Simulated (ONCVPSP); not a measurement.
**Pseudopotential generation for arsenic: ONCV, PBE**

Task: generate the file, and judge it by its errors in other configurations, its logarithmic derivatives, its ghosts and its cutoff.

Program: ONCVPSP 4.0.1.1 (patched build). Reference atom: PBE, scalar-relativistic, spherical and spin-unpolarised. All values are calculated.

## Step 1: Starting point

The settings as typed:

| Quantity | Value |
| --- | --- |
| element | arsenic (As, Z = 33) |
| type | optimised norm-conserving Vanderbilt (ONCV) |
| frozen core | [Ar] |
| valence charge | 15 |
| reference configuration | 3d10 4s2 4p3 |
| partial waves | 4s: rc 1.40 bohr, ncon 4, nbas 8, qcut 3.9 1/bohr, 2 projectors, debl 1.7 Ha; 4p: rc 1.90 bohr, ncon 4, nbas 9, qcut 3.8 1/bohr, 2 projectors, debl 0.6 Ha; 3d: rc 0.85 bohr, ncon 3, nbas 8, qcut 19.9 1/bohr, 2 projectors, debl 2.2 Ha |
| local potential | polynomial inside 0.55 bohr (lpopt 1, dvloc0 1 Ha) |
| core correction | Teter function, fcfact 3, rcfact 1.2 |

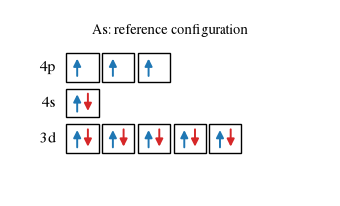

The outer shells as boxes. The arrows follow Hund's rule for the drawing; the calculation itself is spin-unpolarised.

The nodes and maxima of the atom's own shells, from an earlier all-electron run, set the scale for the radii.

All-electron outer shells of the reference configuration (PBE, scalar-relativistic, ld1.x):

```json
{"shell": "3s", "level (eV)": "-190.31", "outermost node (bohr)": "0.25", "outermost maximum (bohr)": "0.52"}
{"shell": "3p", "level (eV)": "-133.68", "outermost node (bohr)": "0.22", "outermost maximum (bohr)": "0.52"}
{"shell": "3d", "level (eV)": "-40.65", "outermost node (bohr)": "–", "outermost maximum (bohr)": "0.47"}
{"shell": "4s", "level (eV)": "-14.49", "outermost node (bohr)": "0.73", "outermost maximum (bohr)": "1.61"}
{"shell": "4p", "level (eV)": "-5.19", "outermost node (bohr)": "0.78", "outermost maximum (bohr)": "2.00"}
```

## Step 2: Generation

Input file As.dat:

```
# ATOM AND REFERENCE CONFIGURATION
# atsym  z   nc   nv     iexc    psfile
  As 33.00    5    3        4      upf
#
#   n    l    f
    1    0    2.00
    2    0    2.00
    2    1    6.00
    3    0    2.00
    3    1    6.00
    3    2   10.00
    4    0    2.00
    4    1    3.00
#
# PSEUDOPOTENTIAL AND OPTIMIZATION
# lmax
    2
#
#   l,   rc,      ep,       ncon, nbas, qcut
    0    1.40    0.00    4    8    3.90
    1    1.90    0.00    4    9    3.80
    2    0.85    0.00    3    8   19.90
#
# LOCAL POTENTIAL
# lloc, lpopt,  rc(5),   dvloc0
    4    1    0.55    1.00
#
# VANDERBILT-KLEINMAN-BYLANDER PROJECTORs
# l, nproj, debl
    0    2    1.70
    1    2    0.60
    2    2    2.20
#
# MODEL CORE CHARGE
# icmod, fcfact, rcfact
    3    3.00    1.20
#
# LOG DERIVATIVE ANALYSIS
# epsh1, epsh2, depsh
   -3.00    5.00    0.02
#
# OUTPUT GRID
# rlmax, drl
    6.00    0.01
#
# TEST CONFIGURATIONS
# ncnf
    4
# nvcnf
#   n    l    f
    3
    3    2   10.00
    4    0    2.00
    4    1    2.00
#
    3
    3    2   10.00
    4    0    2.00
    4    1    1.00
#
    3
    3    2   10.00
    4    0    2.00
    4    1    0.00
#
    3
    3    2   10.00
    4    0    0.00
    4    1    5.00
#
```

Command:

```console
$ oncvpsp.x < As.dat > As.out
```

Output in As.out (without the consistency checks and plot data):

```text
ONCVPSP  (Optimized Norm-Conservinng Vanderbilt PSeudopotential)
scalar-relativistic version 4.0.1.1, modified

#   n    l    f        energy (Ha)
    1    0    2.00    -4.3068475E+02
    2    0    2.00    -5.4637418E+01
    2    1    6.00    -4.7908348E+01
    3    0    2.00    -6.9936029E+00
    3    1    6.00    -4.9125576E+00
    3    2   10.00    -1.4936966E+00
    4    0    2.00    -5.3265325E-01
    4    1    3.00    -1.9091332E-01

Reference configufation results
  iterations    23
  all-electron total energy (Ha)   -2.26080651D+03

Begin loop to  construct optimized pseudo wave functions
and semi-local pseudopoentials for all angular momenta

   Wellstate for l =  0  n =  5
     eigenvalue =   1.1673
     asymptotic potential =   1.6673
     half-point radius =  2.8630

Calculating optimized projector #   1

 for l=   0

    Fraction of norm inside rc  0.229481
    Optimizing pswf for qcut=   3.90 a_B^-1,  ecut=   7.62 Ha
    Residual kinetic energy error=  4.74D-03 Ha

    Energy error per electron        Cutoff
         Ha          eV             Ha
         0.01000     0.27211        6.60
         0.00100     0.02721       15.48
         0.00010     0.00272       38.85
         0.00001     0.00027       67.47

Calculating optimized projector #   2

 for l=   0

    Fraction of norm inside rc  0.143763
    Optimizing pswf for qcut=   3.90 a_B^-1,  ecut=   7.62 Ha
    Residual kinetic energy error=  1.69D-02 Ha

    Energy error per electron        Cutoff
         Ha          eV             Ha
         0.01000     0.27211       11.16
         0.00100     0.02721       95.22
         0.00010     0.00272      120.06
         0.00001     0.00027      153.22

   Wellstate for l =  1  n =  5
     eigenvalue =   0.4091
     asymptotic potential =   0.9091
     half-point radius =  5.5649

Calculating optimized projector #   1

 for l=   1

    Fraction of norm inside rc  0.300839
    Optimizing pswf for qcut=   3.80 a_B^-1,  ecut=   7.22 Ha
    Residual kinetic energy error=  7.19D-04 Ha

    Energy error per electron        Cutoff
         Ha          eV             Ha
         0.01000     0.27211        2.33
         0.00100     0.02721        6.42
         0.00010     0.00272       41.37
         0.00001     0.00027       73.39

Calculating optimized projector #   2

 for l=   1

    Fraction of norm inside rc  0.152033
    Optimizing pswf for qcut=   3.80 a_B^-1,  ecut=   7.22 Ha
    Residual kinetic energy error=  7.07D-04 Ha

    Energy error per electron        Cutoff
         Ha          eV             Ha
         0.01000     0.27211        2.51
         0.00100     0.02721        6.39
         0.00010     0.00272       20.00
         0.00001     0.00027       88.17

   Wellstate for l =  2  n =  4
     eigenvalue =   0.7063
     asymptotic potential =   1.2063
     half-point radius =  2.9504

Calculating optimized projector #   1

 for l=   2

    Fraction of norm inside rc  0.750754
    Optimizing pswf for qcut=  19.90 a_B^-1,  ecut= 198.05 Ha
    Residual kinetic energy error=  3.17D-07 Ha

    Energy error per electron        Cutoff
         Ha          eV             Ha
         0.01000     0.27211      124.39
         0.00100     0.02721      146.65
         0.00010     0.00272      165.12
         0.00001     0.00027      178.72

Calculating optimized projector #   2

 for l=   2

    Fraction of norm inside rc  0.047869
    Optimizing pswf for qcut=  19.90 a_B^-1,  ecut= 198.05 Ha
    Residual kinetic energy error=  6.97D-08 Ha

    Energy error per electron        Cutoff
         Ha          eV             Ha
         0.01000     0.27211      101.82
         0.00100     0.02721      129.91
         0.00010     0.00272      152.60
         0.00001     0.00027      170.46

Construct Vanderbilt / Kleinmman-Bylander projectors

B matrix Hermiticity error, ll=   0
   1   2    1.2764E-04

  Orthonormal projector coefficients  2.3909E+01  4.0714E+00

B matrix Hermiticity error, ll=   1
   1   2    2.4262E-05

  Orthonormal projector coefficients  8.9779E+00  1.3977E+00

B matrix Hermiticity error, ll=   2
   1   2    3.4823E-04

  Orthonormal projector coefficients -1.7453E+01 -4.1571E+00

Model core correction analysis
  based on d2Exc/dn_idn_j

d2excae - all-electron derivatives

   -3.593891D-02   -5.796840D-03   -2.811461D-03
   -5.796507D-03   -3.124703D-02   -2.436467D-02
   -2.811369D-03   -2.436428D-02   -2.496708D-02

d2excps - pseudofunction derivatives with no core correction

   -5.753862D-02   -6.204293D-03   -2.908859D-03
   -6.203818D-03   -3.247552D-02   -2.477157D-02
   -2.908793D-03   -2.477150D-02   -2.504716D-02

rms 2nd derivative error    7.216843E-03

rmatch, rhocmatch    0.6734   26.6419

Teter function model core charge with specified parameters

d2excps - pseudofunction derivatives with core correction

   -4.818912D-02   -6.073419D-03   -2.847682D-03
   -6.072961D-03   -3.237158D-02   -2.472564D-02
   -2.847611D-03   -2.472557D-02   -2.502692D-02

rms 2nd derivative error    4.106258E-03

Pseudoatom total energy -110.883635

Diagnostic tests using Vanderbilt-Kleinman-Bylander pseudopotentials
  1 or more projectors used as specified by nproj input data

   l    rcore       rmatch      e in        delta e   norm test  slope test

   0   1.4053846   1.4480552  -0.5326533  -0.0000010   1.0000457   1.0000270
   0   1.4053846   1.4480552   1.1673468   0.0000176   1.0002244   1.0002244

   1   1.9067433   1.9646361  -0.1909133   0.0000003   1.0000339   0.9998348
   1   1.9067433   1.9646361   0.4090867   0.0000032   1.0000924   1.0000924

   2   0.8502856   0.8761021  -1.4936966  -0.0000656   1.0002456   1.0002677
   2   0.8502856   0.8761021   0.7063034  -0.0000399   1.0005037   1.0005037

 Testing for bound ghosts
   n   l    E NL Schr. Eq   E Basis Diag.   E Cutoff

       0                       -7.688264    131.58  WARNING - GHOST(-)
   1   0       -0.532654       -0.515024    131.58

       1                       -0.753042    108.20  WARNING - GHOST(-)
   2   1       -0.190913       -0.180429    108.20

   3   2       -1.493762       -1.488714    476.69

 Testing for highly-localized positive-energy ghosts
       l    <radius>/rc     E Basis Diag.   E Cutoff

Test configuration 0

   n   l     f        eae           eps        diff
   1   0  2.0000 -430.68474654
   2   0  2.0000  -54.63741766
   2   1  6.0000  -47.90834793
   3   0  2.0000   -6.99360286
   3   1  6.0000   -4.91255763
   3   2 10.0000   -1.49369658   -1.49376214   -6.56D-05
   4   0  2.0000   -0.53265325   -0.53265422   -9.68D-07
   4   1  3.0000   -0.19091332   -0.19091302    2.95D-07

    Total energies and differences
      AE_ref= -2.26080651D+03  AE_tst= -2.26080651D+03  dif=  0.00D+00
      PS_ref= -1.10883635D+02  PS_tst= -1.10883635D+02  dif=  1.85D-13
      PSP excitation error= -1.85D-13

Test configuration 1

   n   l     f        eae           eps        diff
   1   0  2.0000 -431.04793338
   2   0  2.0000  -54.99773572
   2   1  6.0000  -48.26903610
   3   0  2.0000   -7.35274464
   3   1  6.0000   -5.27167127
   3   2 10.0000   -1.85213267   -1.85050684    1.63D-03
   4   0  2.0000   -0.85830378   -0.85835151   -4.77D-05
   4   1  2.0000   -0.49022998   -0.49028667   -5.67D-05

    Total energies and differences
      AE_ref= -2.26080651D+03  AE_tst= -2.26047028D+03  dif=  3.36D-01
      PS_ref= -1.10883635D+02  PS_tst= -1.10547336D+02  dif=  3.36D-01
      PSP excitation error= -7.13D-05

Test configuration 2

   n   l     f        eae           eps        diff
   1   0  2.0000 -431.48242963
   2   0  2.0000  -55.42607330
   2   1  6.0000  -48.69813149
   3   0  2.0000   -7.77848885
   3   1  6.0000   -5.69728781
   3   2 10.0000   -2.27619489   -2.27162651    4.57D-03
   4   0  2.0000   -1.22918273   -1.22925173   -6.90D-05
   4   1  1.0000   -0.83306953   -0.83320382   -1.34D-04

    Total energies and differences
      AE_ref= -2.26080651D+03  AE_tst= -2.25981179D+03  dif=  9.95D-01
      PS_ref= -1.10883635D+02  PS_tst= -1.09888652D+02  dif=  9.95D-01
      PSP excitation error= -2.67D-04

Test configuration 3

   n   l     f        eae           eps        diff
   1   0  2.0000 -431.97662462
   2   0  2.0000  -55.91023323
   2   1  6.0000  -49.18349980
   3   0  2.0000   -8.25834629
   3   1  6.0000   -6.17686237
   3   2 10.0000   -2.75313011   -2.74425040    8.88D-03
   4   0  2.0000   -1.63281311   -1.63249782    3.15D-04

    Total energies and differences
      AE_ref= -2.26080651D+03  AE_tst= -2.25879371D+03  dif=  2.01D+00
      PS_ref= -1.10883635D+02  PS_tst= -1.08870346D+02  dif=  2.01D+00
      PSP excitation error= -4.92D-04

Test configuration 4

   n   l     f        eae           eps        diff
   1   0  2.0000 -430.80800540
   2   0  2.0000  -54.75646416
   2   1  6.0000  -48.02717547
   3   0  2.0000   -7.11544372
   3   1  6.0000   -5.03385765
   3   2 10.0000   -1.61183053   -1.60987625    1.95D-03
   4   1  5.0000   -0.23642924   -0.23633475    9.45D-05

    Total energies and differences
      AE_ref= -2.26080651D+03  AE_tst= -2.26010620D+03  dif=  7.00D-01
      PS_ref= -1.10883635D+02  PS_tst= -1.10183903D+02  dif=  7.00D-01
      PSP excitation error=  5.77D-04
```

It took 5.5 s on 1 thread of Neoverse-N1, shared host.

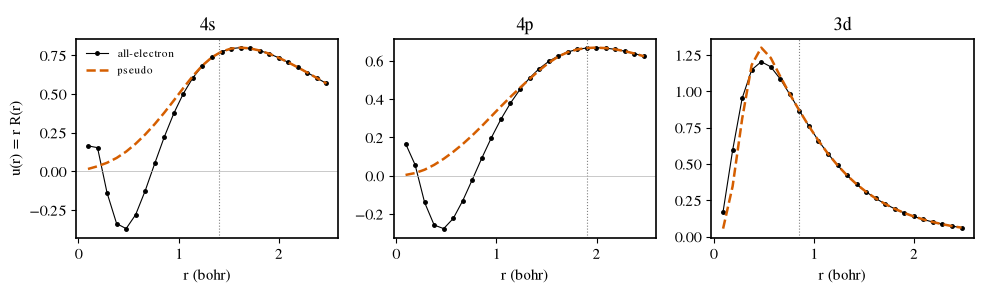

Bound waves of the atom and their pseudo partners (4s, 4p, 3d), with the matching radii dotted. The curves join 26 sampled radii, too few to resolve the innermost nodes.

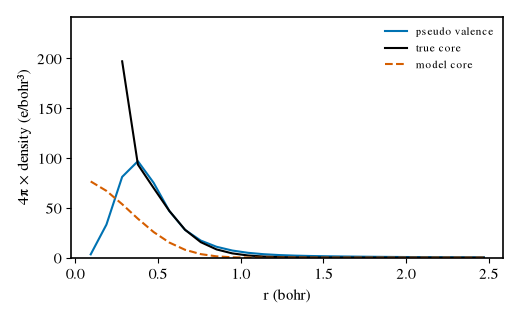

Valence density, true core and model core. The true core is left out near the nucleus, where the program caps it.

## Step 3: The configuration tests of the same run

The tests as a table, with energies relative to 3d10 4s2 4p3.

```tsv
valence configuration	charge	ΔE all-electron (eV)	error AE − PS (meV)
3d10 4s2 4p2	+1	9.149	-1.9
3d10 4s2 4p1	+2	27.068	-7.3
3d10 4s2 4p0	+3	54.771	-13
3d10 4s0 4p5	0	19.056	+16
```

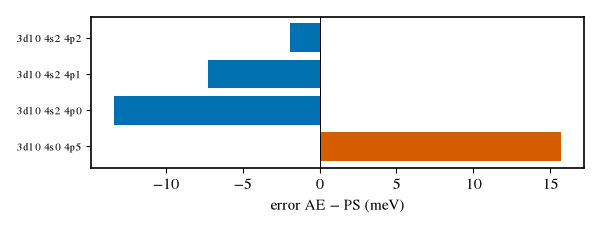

Error of the potential in each test configuration.

## Step 4: Scattering by logarithmic derivatives

Taken from the files of the generation run. The phase is arctan(r·R′/R) of the radial function R, unwrapped, with energies in Ha. A pole is an energy at which the radial function vanishes at the test radius. The pseudo phase is shifted by a multiple of π to meet the all-electron one at the reference energy. Levels narrower than the energy grid can be missing from the poles. The last column is the largest difference on the grid between −0.5 and +0.5 Ha.

```tsv
channel	radius (bohr)	reference (Ha)	poles AE	poles PS	window around the reference with phases within 0.05 rad (Ha)	largest difference near zero (rad)
s	1.42	-0.53	4.47	4.27	the whole range	0.000
p	1.93	-0.19	1.73	-0.75, 1.73	-0.7 to 4.1	0.000
d	0.86	-1.49	1.04	1.04	the whole range	0.000
```

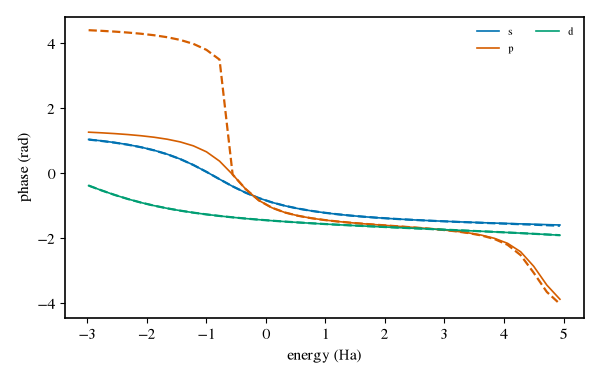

All-electron (solid) and pseudo (dashed) phases against energy.

## Step 5: Convergence and ghost test

Read off the output, the cutoffs (Ha) at which the residual kinetic energy of the hardest occupied pseudo-wave falls to 1 and 0.1 mHa per electron: 147 Ha and 165 Ha.

The program's own ghost test: GHOST(-) flagged for s at -209.2 eV, p at -20.5 eV; no localised positive-energy state flagged.

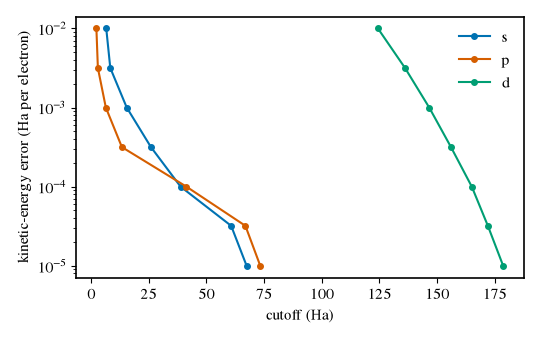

Convergence profile of the first projector's wave in each channel.

## Step 6: Outcome

| quantity | value |
| --- | --- |
| cutoffs for 1 and 0.1 mHa per electron, occupied waves | 147 Ha and 165 Ha |
| bound ghosts | s at -209.21 eV, p at -20.49 eV |
| GHOST(+) flags | none at low energy |
| largest test error (AE − PS) | +16 meV, for 3d10 4s0 4p5 |
| largest phase difference near zero energy, channels read | 0.000 rad |
| rms error of d²Exc/dn², without and with the model core | 7.22 and 4.11 mHa |

What this shows: It has a bound ghost (s, p), a state that the atom doesn't have, and that rules the file out. The worst unpolarised test, 3d10 4s0 4p5, is off by 16 meV on 19.1 eV; by total energies transferability rates as good. Atomic tests can pass in spite of a ghost, since they solve only for the levels asked. The potential is very hard: the looser tolerance needs 147 Ha. At the looser tolerance the 3d wave is the slowest; 4s needs 15 Ha. Near zero energy the phases of the channels with partial waves agree within 0.001 rad. The pseudo curves have a pole with no partner nearby in the atom's: p at -0.75 Ha.
